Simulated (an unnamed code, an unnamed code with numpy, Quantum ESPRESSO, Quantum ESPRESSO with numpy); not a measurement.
# Quantum ESPRESSO and the unnamed code on the carriers of CdSiN2 (invented, alpha-NaFeO2 type), part 3 of 4

Aim: do two plane-wave programs agree on the gap, masses and deformation potentials of CdSiN2 (invented, alpha-NaFeO2 type)?

Quantum ESPRESSO 7.5 and the unnamed code; DFT PBE, scalar-relativistic, plane waves, GBRV ultrasoft pseudopotentials (the session's first sound run).

So far, gap (eV): step 4 (effective masses, Quantum ESPRESSO) 0.933.

### Step 5. Transport from the interpolated bands, Quantum ESPRESSO

The bands are interpolated by star functions and summed on a fine mesh. With rigid bands and one relaxation time τ, the Seebeck coefficient is free of τ and the conductivities scale with it.

This step: DFT PBE, scalar-relativistic, plane waves, GBRV ultrasoft pseudopotentials (Quantum ESPRESSO with numpy post-processing).

Numbers from this step:

| Property | Result |
| --- | --- |
| hole density-of-states mass at 300 K | 2.59 m_e, all valleys |
| electron density-of-states mass at 300 K | 0.215 m_e, all valleys; rough where light |
| gap used | 0.9333 eV |

Mean of the diagonal. The Seebeck coefficient by n-type doping:

```tsv
n-type doping (cm^-3)	300 K (μV/K)	600 K (μV/K)	900 K (μV/K)
1.0e17	-	-584	-261
1.0e18	-	-389	-417
3.0e18	-	-297	-352
1.0e19	-	-202	-256
3.0e19	-	-127	-174
1.0e20	-35.6	-69.7	-105
3.0e20	-19	-41.9	-74.2
1.0e21	-40.9	-71.6	-97.7
```

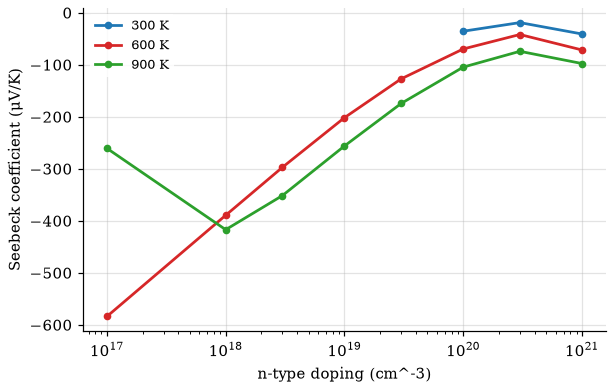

Seebeck coefficient, plotted against n-type doping.

Mean of the diagonal. Seebeck coefficient against p-type doping:

```tsv
p-type doping (cm^-3)	300 K (μV/K)	600 K (μV/K)	900 K (μV/K)
1.0e17	818	895	-49.7
1.0e18	620	716	601
3.0e18	526	622	658
1.0e19	422	518	576
3.0e19	329	424	484
1.0e20	231	322	381
3.0e20	150	233	290
1.0e21	81.1	146	197
```

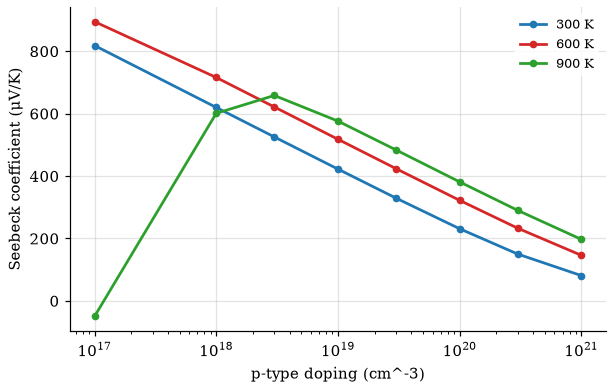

Seebeck coefficient against p-type doping.

The hot, lightly doped rows show conduction by both carriers. Its onset is set by the gap, which a semilocal level does not get right.

Settings: bands on 12×12×12 points, 1083 star functions (5 a point), sums on 88×88×88; no shift of the gap.

### Step 6. Deformation potentials, Quantum ESPRESSO

Levels of different cells share no zero. Differences between bands need none; single edges are taken against the potential at the nuclei.

Numbers from this step:

- modulus for uniform scaling (Voigt): 197.9 GPa
- conduction volume potential: -6.687 eV, from the electrostatic potential at the nuclei
- valence volume potential: 1.19 eV, from the electrostatic potential at the nuclei
- longitudinal constants: 410, 410, 372.8 GPa, along x, y and z of the run's Cartesian frame, ions relaxed
- effective acoustic potentials: 10.97, 2.28 eV, electrons and holes, as the scattering model takes them: the volume part, with a shear part where a uniaxial potential or b and d were obtained; below cubic symmetry the r.m.s. over the strain directions that were run, each counted once
- bulk modulus: 196.6 GPa
- volume deformation potential of the gap: -7.877 eV, dE_gap/dlnV
- pressure coefficient of the gap: 42.4 meV/GPa

Central differences at +-0.01; hydro per unit volume strain; mean over a degenerate set; potential at the nuclei: smooth potential under a Gaussian of 0.2 Å, mean over atoms; neither reference gives absolute potentials. Deformation, by row:

```tsv
strain	band	point	kx (Å⁻¹)	ky (Å⁻¹)	kz (Å⁻¹)	dE/d(strain), from the electrostatic potential at the nuclei (eV)	the same from the deepest semicore band (eV)	lowest branch less the mean (eV)	highest branch less the mean (eV)
hydro	conduction	Γ	0	0	0	-6.687	-	-	-
hydro	valence	Γ-S_0 0.59	0.431	-0.743	0.001	1.19	-	-	-
xx	conduction	Γ	0	0	0	-2.42	-	-	-
xx	valence	Γ-S_0 0.59	0.431	-0.743	0.001	1.259	-	-	-
xx	valence	Γ-S_0 0.59	-0.428	0.745	0.001	1.237	-	-	-
xx	valence	Γ-S_0 0.59	-0.859	-0.001	0.001	4.821	-	-	-
zz	conduction	Γ	0	0	0	-15.32	-	-	-
zz	valence	Γ-S_0 0.59	0.431	-0.743	0.001	-1.277	-	-	-
```

One per cent more volume, by uniform scaling, moves the gap of 0.93 eV by -79 meV.

### Step 7. Bands over the whole zone, the unnamed code

This step: DFT PBE, scalar-relativistic, plane waves, PAW; PAW set soft_1 (unnamed code).

Input file input.yaml:

```yaml
crystal:
  lattice:
    - [1.461696236, 0.8439107157, 5.5521667459]
    - [-1.461696236, 0.8439107157, 5.5521667459]
    - [0.0, -1.6878214303, 5.5521667461]
  atoms:
    - { symbol: Cd, position: [0.0, 0.0, 0.0] }
    - { symbol: Si, position: [0.5, 0.5, 0.5] }
    - { symbol: "N", position: [0.2254537032, 0.2254537032, 0.2254537032] }
    - { symbol: "N", position: [0.7745462968, 0.7745462968, 0.7745462968] }
kpoints:
  mp_grid: { grid: [9, 9, 9] }
  band_path:
    path:
      - [[0.0, 0.0, 0.0], [0.5, 0.5, 0.5], [0.81793135, 0.18206865, 0.5]]
      - [[0.5, -0.18206865, 0.18206865], [0.5, 0.0, 0.0], [0.0, 0.0, 0.0], [0.34103433, -0.34103433, 0.0]]
      - [[0.65896567, 0.0, 0.34103433], [0.5, 0.0, 0.5], [0.0, 0.0, 0.0]]
    npoints: 8
hamiltonian:
  xc: pbe
  pseudopotentials: { kind: paw, paw: { folder: soft_1 } }
scf:
  occupations: { method: gaussian, width: 0.01 }
  n_extra_bands: 10
output:
  eigenvalues: true
  boltztrap: { nscf_kmesh: [12, 12, 12] }
checkpoint:
  read: start.run
  write: ck
  compress: false
  write_wavefunctions: false
  write_every: 100000
```

Run with:

```console
> dft run input.yaml --threads 4 --pin off --max-ram 9216MiB --backend cpu --events-out ev --progress --plain --runs-dir out
```

Numbers of over 12 decimals in the logs are rounded to 6 here.

The program printed:

```text
Warning: checkpoint.read: basis.xc_grid differs: saved 2, current 1 (points along each axis for each point of the dense box; where the key is left out runs that use forces, runs that use the stress, dielectric runs by a finite field, finite-displacement phonons, runs of phonons.displacement_patterns under a GGA or a meta-GGA, phonons by method: dfpt, dielectric runs by the response, runs on support functions, runs on [...]
[...]
--- Band table (eV; the first three rows and the last of 85) ---
  k-point 0: bands = [... 13 lower, 13.0124, 13.0124, 13.5614, 13.5614, 15.2070, 19.7080, 20.9374, 23.4808, ... 6 higher]
  k-point 1: bands = [... 13 lower, 12.4999, 12.5695, 13.6052, 13.6927, 15.8386, 20.3580, 20.9047, 23.8876, ... 6 higher]
  k-point 2: bands = [... 13 lower, 11.0256, 11.8965, 13.6114, 13.6995, 16.4442, 20.2807, 21.6403, 24.1871, ... 6 higher]
  k-point 84: bands = [... 13 lower, 12.0175, 12.4042, 13.0916, 13.8560, 17.6510, 19.9229, 21.0325, 22.8441, ... 6 higher]
[key lines of the parts left out:]
SCF converged after 6 iterations
Free energy (F): -9658.625037 eV
Fermi energy:    14.720202 eV
```

Run time: 2.7 s. Hardware: 4 threads of Arm Neoverse V2, shared host; peak memory 0.36 GiB; 9.7 s of CPU time.

Numbers from this step:

| Item | Value |
| --- | --- |
| free energy | -9658.6250 eV |
| energy per atom | -2414.6563 eV |
| volume per atom | 10.27 Å³/atom |
| gap on the ground-state mesh | 0.9738 eV |
| direct gap on the ground-state mesh | 1.646 eV |

The electronic bands at the labelled points (eV, zero at the Fermi level of the run; v1 is the highest filled band, c1 the lowest empty one):

```tsv
point	v4	v3	v2	v1	c1	c2	c3
Γ	-1.71	-1.71	-1.16	-1.16	0.49	4.99	6.22
T	-1.90	-1.90	-0.99	-0.99	3.15	4.32	5.67
H2	-5.54	-4.33	-1.75	-1.74	3.66	4.34	5.44
jump to H0	-5.54	-4.33	-1.75	-1.74	3.66	4.34	5.44
L	-3.68	-3.54	-2.84	-1.61	3.01	3.83	4.49
Γ	-1.71	-1.71	-1.16	-1.16	0.49	4.99	6.22
S0	-5.57	-4.38	-1.77	-1.75	3.69	4.84	5.05
jump to S2	-5.57	-4.38	-1.77	-1.75	3.69	4.84	5.05
F	-4.06	-3.49	-1.11	-1.04	1.71	2.21	5.74
Γ	-1.71	-1.71	-1.16	-1.16	0.49	4.99	6.22
```

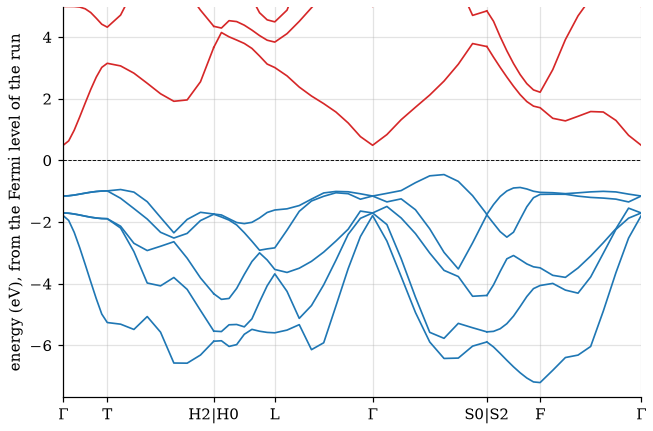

Electronic bands along the path; lines of filled and empty bands in two colours.

On this path the gap is indirect, 0.95 eV, with the valence top between Γ and S0 and the conduction bottom at Γ. The least direct gap is 1.65 eV.

### Step 8. Effective masses, the unnamed code

input.yaml, the sections that differ from step 7:

```yaml
kpoints:
  mp_grid: { grid: [9, 9, 9] }
output:
  eigenvalues: true
  eigenstates:
    kpoints:
      - [0.0, 0.0, 0.0]
      - [0.001861089, -0.001861089, 0.0]
      - [0.0010745, 0.0010745, -0.002149001]
      - [0.007069238, 0.007069238, 0.007069238]
      - [0.002075776, -0.000556202, -0.001519573]
      - [0.000556202, -0.002075776, 0.001519573]
      - [0.006314695, 0.003682717, 0.004998706]
      - [-0.003682717, -0.006314695, -0.004998706]
      [... 204 more points cut here ...]
# crystal, hamiltonian, scf, checkpoint: as in step 7
```

The program printed:

```text
[...]
Crystal: 4 atoms, lattice volume = 41.093 Å³
Basis set: ecut = 420 eV, 793 PW (Γ), FFT grids on a1−a2, a2, −a2+a3
Bands: 27, of which v1, the nominal top of the filled ones, is band 17 counted from 1 (16 counted from 0)
Symmetry: 12 space group operations
[...]
k-points: 85 of 729
[...]
--- Band table (eV; the first three rows and the last of 85) ---
  k-point 0: bands = [... 13 lower, 13.0124, 13.0124, 13.5614, 13.5614, 15.2070, 19.7080, 20.9374, 23.4808, ... 6 higher]
  k-point 1: bands = [... 13 lower, 12.4999, 12.5695, 13.6052, 13.6927, 15.8386, 20.3580, 20.9047, 23.8876, ... 6 higher]
  k-point 2: bands = [... 13 lower, 11.0256, 11.8965, 13.6114, 13.6995, 16.4442, 20.2807, 21.6403, 24.1871, ... 6 higher]
  k-point 84: bands = [... 13 lower, 12.0175, 12.4042, 13.0916, 13.8560, 17.6510, 19.9229, 21.0325, 22.8441, ... 6 higher]
[key lines of the parts left out:]
SCF converged after 6 iterations
Free energy (F): -9658.625037 eV
Fermi energy:    14.720202 eV
```

Wall time 2.7 s (4 threads); peak memory 0.36 GiB.

This step gave:

| Item | Value |
| --- | --- |
| gap | 0.9367 eV |
| least direct gap at the extrema | 1.646 eV |

Principal masses from central differences at 0.008 and 0.03 1/Å; none where several bands meet, where no mass tensor could be fitted or where the gap at the point is too small for a parabola. Band extrema:

```tsv
band	point	k1	k2	k3	valleys in the zone	degeneracy	E - E_VBM (eV)	direct gap there (eV)	m1 (m_e)	m2 (m_e)	m3 (m_e)	DOS mass of one valley (m_e)	conductivity mass (m_e)	non-parabolicity (1/eV)
conduction	Γ	0	0	0	1	1	0.9367	1.646	0.124	0.261	0.261	0.204	0.191	-
conduction	(-0.01,0.38,0.38)	-0.0117	0.3804	0.3804	6	1	1.716	2.319	0.331	0.379	0.681	0.441	0.421	-
valence	Γ-S_0 0.59	-0.0015	0.1986	-0.2005	6	1	0	2.866	0.327	1.01	1.48	0.788	0.635	-
valence	(-0.55,-0.55,-0.39)	0.4459	0.4459	-0.3916	6	1	-0.3894	3.546	0.337	1.78	4.54	1.4	0.801	-
```

Cartesian directions of the cell. Directional masses, by row:

```tsv
band	point	branch from the edge	offset from the edge (eV)	m along 100 (m_e)	m along 010 (m_e)	m along 001 (m_e)	m along 110 (m_e)	m along 101 (m_e)	m along 011 (m_e)	m along 111 (m_e)
conduction	Γ	1	0	0.261	0.261	0.124	0.261	0.168	0.168	0.191
conduction	(-0.01,0.38,0.38)	1	0	0.491	0.408	0.373	0.526	0.344	0.35	0.367
valence	Γ-S_0 0.59	1	0	0.865	0.955	0.397	0.834	1.03	0.773	1.36
valence	(-0.55,-0.55,-0.39)	1	0	0.337	2.33	2.82	0.59	0.603	1.79	0.735
```

The refined gap is 0.937 eV, 37 meV under the value on the ground-state mesh, which misses an extremum.

### Step 9. Transport from the interpolated bands, the unnamed code

This step: DFT PBE, scalar-relativistic, plane waves, PAW; PAW set soft_1 (unnamed code with numpy post-processing).

This step gave:

```yaml
hole_density_of_states_mass_at_300_k: 2.62 m_e, all valleys
electron_density_of_states_mass_at_300_k: 0.211 m_e, all valleys; rough where light
gap_used: 0.9367 eV
```

Mean of the diagonal. Table of Seebeck coefficient by n-type doping:

```tsv
n-type doping (cm^-3)	300 K (μV/K)	600 K (μV/K)	900 K (μV/K)
1.0e17	-	-582	-269
1.0e18	-	-388	-417
3.0e18	-	-295	-350
1.0e19	-	-200	-254
3.0e19	-	-126	-172
1.0e20	-34.7	-68.6	-102
3.0e20	-18.7	-40.4	-70.6
1.0e21	-39.9	-69.3	-94.9
```

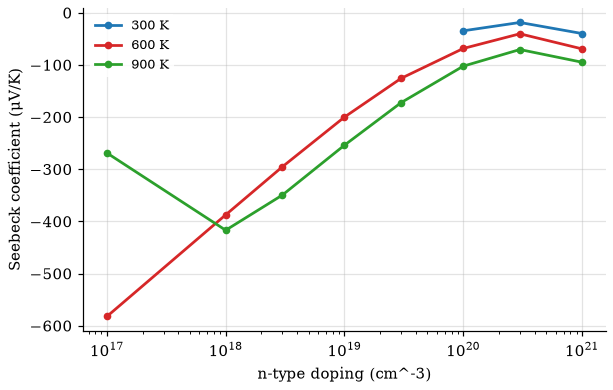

Seebeck coefficient, plotted against n-type doping.

Mean of the diagonal. The Seebeck coefficient by p-type doping:

```tsv
p-type doping (cm^-3)	300 K (μV/K)	600 K (μV/K)	900 K (μV/K)
1.0e17	820	898	-54.8
1.0e18	622	718	606
3.0e18	527	623	661
1.0e19	424	520	578
3.0e19	331	426	486
1.0e20	233	324	384
3.0e20	151	234	292
1.0e21	81.9	147	199
```

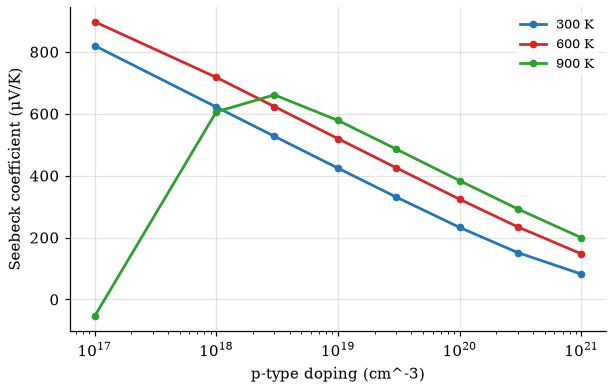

Seebeck coefficient against p-type doping.

The hot, lightly doped rows show conduction by both carriers. Its onset is set by the gap, which a semilocal level does not get right.

Settings: bands on 12×12×12 points, 1083 star functions (5 a point), sums on 88×88×88; no shift of the gap.

The thermal density-of-states mass of electrons, 0.21 mₑ, agrees with 0.20 mₑ from the curvature and the valley count.

### Step 10. Deformation potentials, the unnamed code

Numbers from this step:

```yaml
modulus_for_uniform_scaling_voigt: 193.4 GPa
conduction_volume_potential: -8.425 eV, from the deepest semicore band
valence_volume_potential: -0.443 eV, from the deepest semicore band
longitudinal_constants: 406.3, 406.3, 366 GPa, along x, y and z of the run's Cartesian frame, ions relaxed
effective_acoustic_potentials: 9.6, 2.48 eV, electrons and holes, as the scattering model takes them: the volume part, with a shear part where a uniaxial potential or b and d were obtained; below cubic symmetry the r.m.s. over the strain directions that were run, each counted once
bulk_modulus: 191.9 GPa
volume_deformation_potential_of_the_gap: -7.982 eV, dE_gap/dlnV
pressure_coefficient_of_the_gap: 44.3 meV/GPa
```

Central differences at +-0.005; hydro per unit volume strain; mean over a degenerate set; potential at the nuclei: smooth potential under a Gaussian of 0.2 Å, mean over atoms; neither reference gives absolute potentials. Deformation, by row:

```tsv
strain	band	point	kx (Å⁻¹)	ky (Å⁻¹)	kz (Å⁻¹)	dE/d(strain), from the electrostatic potential at the nuclei (eV)	the same from the deepest semicore band (eV)	lowest branch less the mean (eV)	highest branch less the mean (eV)
hydro	conduction	Γ	0	0	0	-	-8.425	-	-
hydro	valence	Γ-S_0 0.59	0.43	-0.742	0.001	-	-0.443	-	-
xx	conduction	Γ	0	0	0	-	-6.719	-	-
xx	valence	Γ-S_0 0.59	0.43	-0.742	0.001	-	-3.092	-	-
xx	valence	Γ-S_0 0.59	-0.428	0.743	0.001	-	-3.115	-	-
xx	valence	Γ-S_0 0.59	-0.858	-0.001	0.001	-	0.463	-	-
zz	conduction	Γ	0	0	0	-	-11.8	-	-
zz	valence	Γ-S_0 0.59	0.43	-0.742	0.001	-	2.409	-	-
```

One per cent more volume, by uniform scaling, moves the gap of 0.94 eV by -80 meV.

(Continued in part 4 of 4.)

[Launcher and loader lines and one remark on files are left out of these logs.]

[Logs are printed without paths, hosts, clocks, repeated set-up lines and the standing remarks that a program may print on its own settings, such as how far it seeks lower states.]

[Hosts, paths, dates, database ids (printed as entryN), source tags and the programs' standing remarks are cut or masked in the printed files.]
